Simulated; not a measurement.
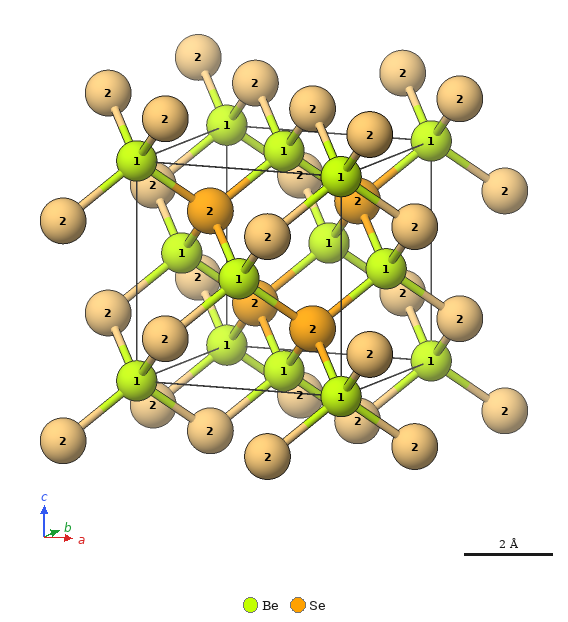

*The input geometry (ball-and-stick view of the cell 4 times as large as that of the calculation, set on its symmetry axes, seen slightly off an axis; neighbours outside the cell are drawn fainter; atoms are numbered from 1 in the order of the input). An atom can appear more than once, as a periodic image.*

## BeSe: single-point calculation

BeSe (F-43m, 2 atoms in the cell), computed with DFT, LDA, all-electron datasets made for the crystal, no spin polarisation.

Figures and captions count atoms from 1; the log counts them from 0 in places.

## The input
```yaml
crystal:
  lattice:
    - [0.0, 2.5407323067, 2.5407323067]
    - [2.5407323067, 0.0, 2.5407323067]
    - [2.5407323067, 2.5407323067, 0.0]
  atoms:
    - { symbol: Be, position: [0.0, 0.0, 0.0] }
    - { symbol: Se, position: [0.25, 0.25, 0.25] }
  symmetry: { detect: false }
kpoints:
  mp_grid: { grid: [10, 10, 10] }
scf:
  occupations: { method: fermi_dirac, width: 0.02 }
  lower_state_search: "off"
hamiltonian:
  xc: lda
  pseudopotentials: { kind: all_electron, datasets: crystal }
output:
  forces: true
  stress: true
  eigenvalues: true
  efg: { contact_densities: true }
```

Launch command:
```bash
dft run input.yaml --threads 1 --pin off --max-ram 2048MiB --backend cpu --events-out ev --progress --plain --runs-dir out
```

## Log
```
hamiltonian.pseudopotentials.datasets: crystal makes datasets for this crystal and solves the spheres of its atoms anew in each pass: cutoff 220.0 eV, the density's 1100.0 eV; recipe 2126aa655c29.33, for an error of 0.50 meV an atom under PBE, 1.0 meV for the cell; an energy difference from a run of another recipe may be off by several times the error for the cell, under r2SCAN by more, where some 0.1 meV an atom stays at smaller errors; Be in spheres of 1.069 Å, 2 of its electrons in bands; Se in spheres of 1.127 Å, 6 of its electrons in bands, 10 on its site; only band paths and densities of states list, in semicore columns, the levels of the semicore shells that are solved separately: 3d of Se
Engine: dft, aarch64-unknown-linux-gnu
Pseudopotentials: kind: all_electron
Pseudopotential: Be, paw, valence charge 2, recommended cutoff 220 eV (normal), crystal/all_electron/lda/scalar/gaussian/Be, Koelling and Harmon's equation, gaussian nucleus
Pseudopotential: Se, paw, valence charge 16, recommended cutoff 220 eV (normal), crystal/all_electron/lda/scalar/gaussian/Se, Koelling and Harmon's equation, gaussian nucleus
Functional definition: SPW92
  exchange = slater_x
  correlation = pw_c
Crystal: 2 atoms, lattice volume = 32.802 Å³
Basis set: ecut = 220 eV, 259 PW (Γ)
Bands: 8, of which v1, the nominal top of the filled ones, is band 4 counted from 1 (3 counted from 0)
Symmetry: 1 space group operations
k-points: 504 of 1000 (time reversal used)
Non-local potential: Be, projectors of the file, l = 0: 1, l = 1: 1
Non-local potential: Se, projectors of the file, l = 0: 1, l = 1: 1
PAW form: soft (Blöchl's): semilocal exchange-correlation on the pseudo side does not see the compensation charge
PAW one-centre angular grid: Be, 110 points (default); XC on its mesh's 2017 points in the sphere
PAW one-centre angular grid: Se, 110 points (default); XC on its mesh's 1837 points in the sphere
Initial density: superposition of atomic densities (neutral atoms: chi_scale 0, normalization atom)
Initial wavefunctions: pseudopotential atomic-orbital guess
Functional: x = slater, c = lda
iter 1 solved again at ethr=6.69e-3 eV; its pass at ethr=1.00e-1 eV (dr2=5.35e-1 eV) is discarded
SCF iter   1: F=—  HF=-66439.121817 eV  |F-HF|=—  |Δ(HF+E_count)|=         —  Δρ=3.92e-2  dr2=5.35e-1  ethr=6.69e-3  ⟨swp⟩=3.0  Hψ=28125  notcnv=0
preconditioner: auto → none  [insulator: Δε(μ)=2.783 eV  Ē_g=12.438 eV  σ=0.020 eV  W_gap=1.00  n_scr=8 (ndim 8)  ℏωp=18.3 eV  f_vac=0.002  D(μ)=0.00/eV (n_scr^D=0)  ε∞_Penn≈3.2]
SCF iter   2: F=—  HF=-66439.017509 eV  |F-HF|=—  |Δ(HF+E_count)|=   1.04e-1  Δρ=1.60e-2  dr2=7.30e-2  ethr=6.68e-3  ⟨swp⟩=2.2  Hψ=8141  notcnv=0
iter 3 solved again at ethr=1.94e-5 eV; its pass at ethr=9.12e-4 eV (dr2=1.55e-3 eV) is discarded
SCF iter   3: F=—  HF=-66439.020234 eV  |F-HF|=—  |Δ(HF+E_count)|=   2.72e-3  Δρ=2.05e-3  dr2=1.52e-3  ethr=1.94e-5  ⟨swp⟩=2.1  Hψ=20494  notcnv=0  defer=17
SCF iter   4: F=—  HF=-66439.020334 eV  |F-HF|=—  |Δ(HF+E_count)|=   1.00e-4  Δρ=7.34e-4  dr2=1.71e-4  ethr=1.90e-5  ⟨swp⟩=3.0  Hψ=9353  notcnv=0
SCF iter   5: F=—  HF=-66439.020326 eV  |F-HF|=—  |Δ(HF+E_count)|=   8.07e-6  Δρ=2.13e-4  dr2=8.34e-6  ethr=2.14e-6  ⟨swp⟩=2.9  Hψ=6825  notcnv=0
SCF iter   6: F=—  HF=-66439.020335 eV  |F-HF|=—  |Δ(HF+E_count)|=   9.34e-6  Δρ=6.82e-5  dr2=8.76e-7  ethr=1.04e-7  ⟨swp⟩=2.0  Hψ=6057  notcnv=0
SCF iter   7: F=-66439.020338 eV  HF=-66439.020338 eV  |F-HF|=3.88e-8  |Δ(HF+E_count)|=   2.25e-6  Δρ=1.30e-5  dr2=1.97e-8  ethr=1.09e-8  ⟨swp⟩=2.0  Hψ=6057  notcnv=0
SCF 1 converged in 7 iterations: F = -66439.020333 eV  dr2 = 1.97e-8
  Residual-converged pass: ⟨swp⟩=4.0  Hψ=9609  notcnv=0  max |occ|·‖R‖ = 5.3e-6 eV (tolerance 5.3e-6 eV)  dr2=1.90e-8  dr2_onsite=4.93e-8  max |Δocc| = 0.0e0
  greatest PAW one-centre occupation: 0.679 electrons in one spin orbital (limit 2), on the Se atom at site 1 (counted from 0), in its partial waves of l = 0
```

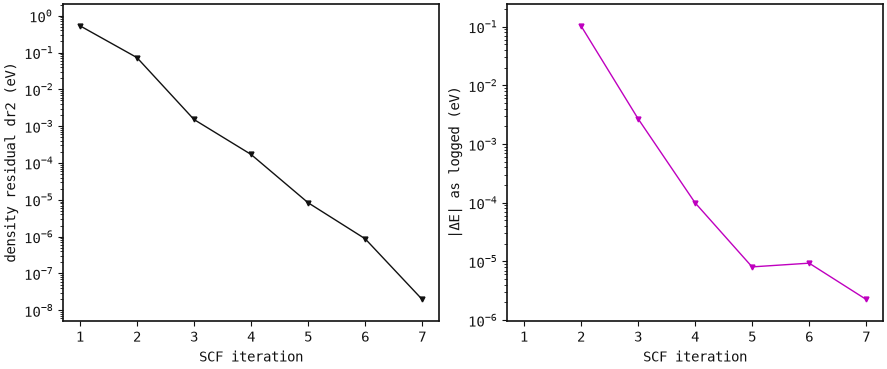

*Convergence of the self-consistent field: density residual dr2 and size of the energy change against the SCF iteration.*

The residual falls at every step.

```
SCF converged after 7 iterations
Free energy (F): -66439.020333 eV
Harris-Foulkes:  -66439.020333 eV  (|F-HF|=3.88e-8)
Internal energy: -66439.020333 eV  (E = F + TS)
E sigma→0 (E₀):  -66439.020333 eV
Past the cutoff: the bands carry plane waves up to 1.75 times it, of which those up to 1.5 times it add -0.000223 eV an atom, each by itself; the spheres take 0.000057 eV an atom off the energy for waves past 1.75 times it
By the cutoff:   a pressure is off by up to 0.005 GPa (1.2 times the spheres' own share and the shells' term, over an atom's volume, and 0.004 GPa: a bound that held against runs at twice the plane waves)
Past the cutoffs: a stress includes 0.0007 GPa for waves and charges beyond them, in addition to the slope of what the spheres take
In the spheres:  the bands' charges fall short by 1.5e-6 e at most (sound up to 1e-3), those of shells solved beside the bands by 9.2e-8 e (sound up to 5e-4)
Fermi energy:    8.981711 eV
--- Per-component energies (eV) ---
  E_band       = 18.861158
  E_kinetic    = 116.797314
  E_local      = -2226.223824  (includes V_loc(G=0)·N_el)
  E_nonlocal   = 9.540228
  E_hartree    = 1010.052537
  E_xc         = -98.847388
  E_vxc        = -120.534610  (∫ρ·V_xc dr)
  E_paw        = -69481.134553  (= ΣΔE_a)
  E_vpaw       = -5773.349448  (= ΣTr[D̂ρ^β])
  E_ewald      = -1761.730953
  E_smearing   = -0.000000  (= −TS)
  E_closure    = 5992.526306  (closes the sum)
  Σ components = -66439.020333   (vs F -66439.020333, Δ=0.00e0)
  The terms above E_closure are by the made datasets' own strengths, without shells solved beside the bands.
--- Forces (eV/Å), atoms counted from 1 ---
  atom   1  Be    -0.00000006     0.00000000     0.00000002
  atom   2  Se     0.00000010    -0.00000001    -0.00000008
  max |Σ_I F_I| component: 5.49e-8 eV/Å
--- Stress (GPa, compression-positive) ---
       -0.004898       0.000001       0.000001
        0.000001      -0.004898       0.000002
        0.000001       0.000002      -0.004898
  P = ⅓ Tr σ = -0.0049 GPa (-0.049 kbar)
  It holds what live shells' own plane waves past their cutoff add
--- PAW observables at the nuclei: V_zz in 10²¹ V/m², potentials from the cell's mean, atoms counted from 1 ---
  atom   1  Be V_zz =    -0.000000   η = 0.9603   by run symmetry: not_imposed
            electrostatic potential = -240.416030 V   contact ρ = 232.316750 e/Å³
  atom   2  Se V_zz =    +0.000019   η = 0.4310   by run symmetry: not_imposed
            electrostatic potential = -4706.095971 V   contact ρ = 261676.280320 e/Å³
--- Band table (eV; the first three rows and the last of 504) ---
  k-point 0: bands = ["-6.2990", "7.7808", "7.7808", "7.7808", "12.2166", "12.7331"]
  k-point 1: bands = ["-6.1954", "6.8222", "7.6302", "7.6302", "12.3414", "12.9802"]
  k-point 2: bands = ["-5.9014", "5.0868", "7.2949", "7.2949", "12.3101", "13.4747"]
  k-point 503: bands = ["-4.8764", "1.8260", "6.6474", "6.6474", "12.1687", "13.7015"]
```

## Key numbers

| quantity | value |
| --- | --- |
| outcome | converged |
| space group (tolerance 0.01 Å) | F-43m (216) |
| electrons in bands (core shells apart) | 8 |
| free energy | −66439.0203 eV |
| Fermi energy | 8.982 eV |
| gap on the k-point mesh | 2.40 eV |
| pressure | 0.00 GPa |
| largest force (length of the vector) | under 0.001 eV/Å |
| hardware | 1 thread of Arm Neoverse V1, 24 GiB of memory available, shared host |
| wall time | 35 s |
| peak memory | 0.68 GiB |

## Notes

Settings chosen away from the usual ones: scf.lower_state_search = "off", crystal.symmetry = {"detect": false}.
